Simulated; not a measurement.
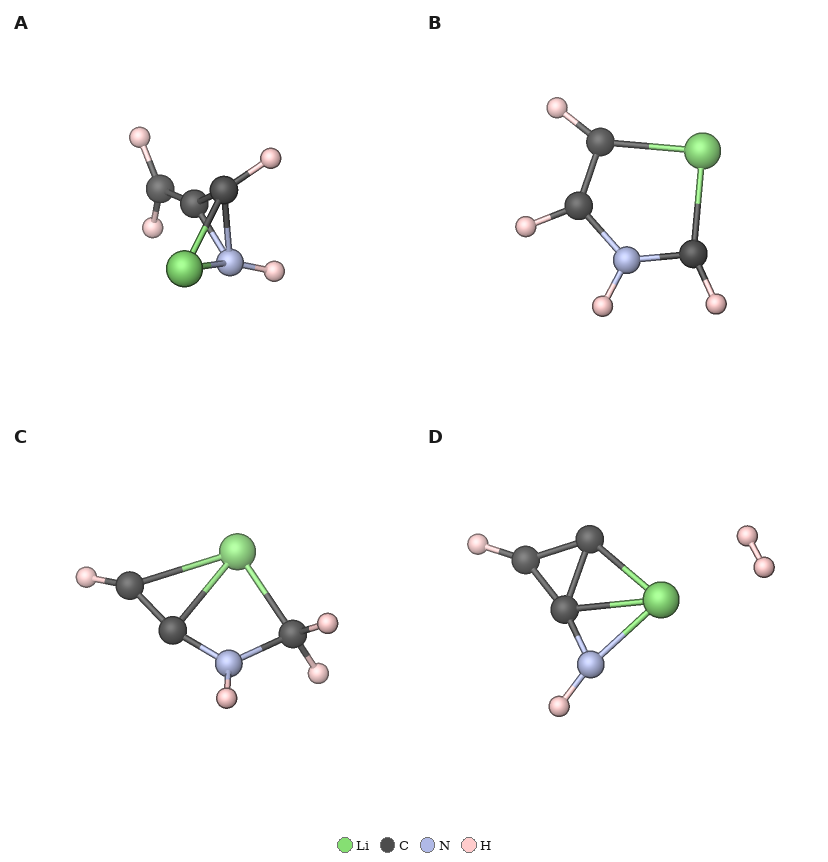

4 stationary structures of one formula. Geometries: PBE-D4/def2-SVP. Electronic energies: PBE-D4/def2-SVP, without zero-point energy. No frequency run is at hand to confirm each as a minimum. Each is one conformer, not always the lowest.

Question: Which structure is the most stable?

Answer: A is lowest; B lies 26.8 kJ/mol above it, C lies 56.6 kJ/mol above it, D lies 72.1 kJ/mol above it.

Time and hardware: 4 timed runs behind this (inputs of 9 atoms) needed 24 to 69 s of wall time each, on 2 threads of Arm Neoverse V2. The hosts were shared, so the times are rough. The program was a development build.
